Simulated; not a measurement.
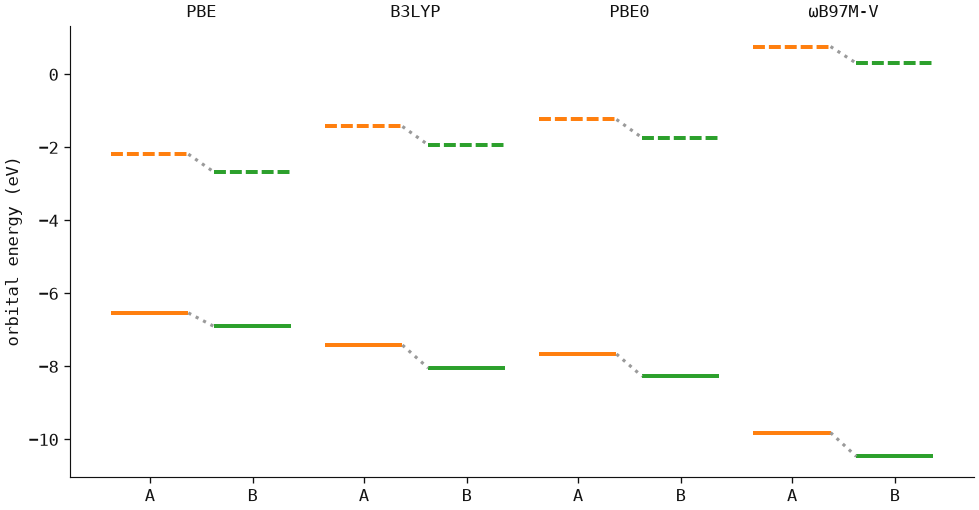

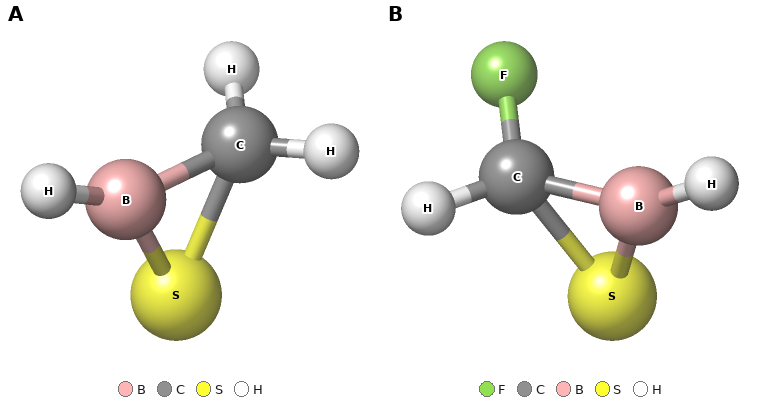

One change: A, CH₃BS (SMILES B1CS1), becomes B, CH₂BFS (SMILES F[C@@H]1BS1). H on C is replaced by F. HOMO (solid) and LUMO (dashed) computed in def2-TZVPP at PBE0-D4/def2-TZVP geometries, both minima by their frequencies, gas phase. Empty levels above zero depend strongly on the basis.

What does the change do to HOMO and LUMO?

PBE: the HOMO falls by 0.37 eV, the LUMO falls by 0.49 eV, and the separation goes from 4.35 to 4.23 eV. B3LYP: the HOMO falls by 0.63 eV, the LUMO falls by 0.50 eV, and the separation goes from 5.99 to 6.11 eV. PBE0: the HOMO falls by 0.61 eV, the LUMO falls by 0.50 eV, and the separation goes from 6.43 to 6.53 eV. ωB97M-V: the HOMO falls by 0.65 eV, the LUMO falls by 0.45 eV, and the separation goes from 10.57 to 10.77 eV.

Do the functionals agree on the effect?

They agree on the direction for both levels; the HOMO shift lies between −0.65 and −0.37 eV and the LUMO shift between −0.50 and −0.45 eV, while the separations themselves differ by up to 6.5 eV between functionals.
